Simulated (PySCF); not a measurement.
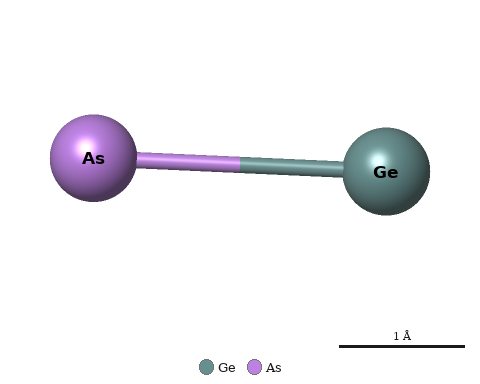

A diatomic species, drawn at its PBE/3-21G (UKS) bond length. State: neutral, doublet. Singly occupied orbitals: π↑. Program: PySCF 2.14.0; non-relativistic.

Give the equilibrium distance, the harmonic wavenumber and the dissociation energy to ground-configuration atoms with CCSD(T)/3-21G (UHF); PBE/3-21G (UKS); PBE0/3-21G (UKS); r2SCAN/3-21G (UKS).

The species is GeAs.

```
              level  r_e (Å)  ω_e (cm⁻¹)  D_e (eV)
CCSD(T)/3-21G (UHF)    2.390         272      1.88
    PBE/3-21G (UKS)    2.345         300      3.13
   PBE0/3-21G (UKS)    2.317         315      2.64
 r2SCAN/3-21G (UKS)    2.322         313      2.86
```
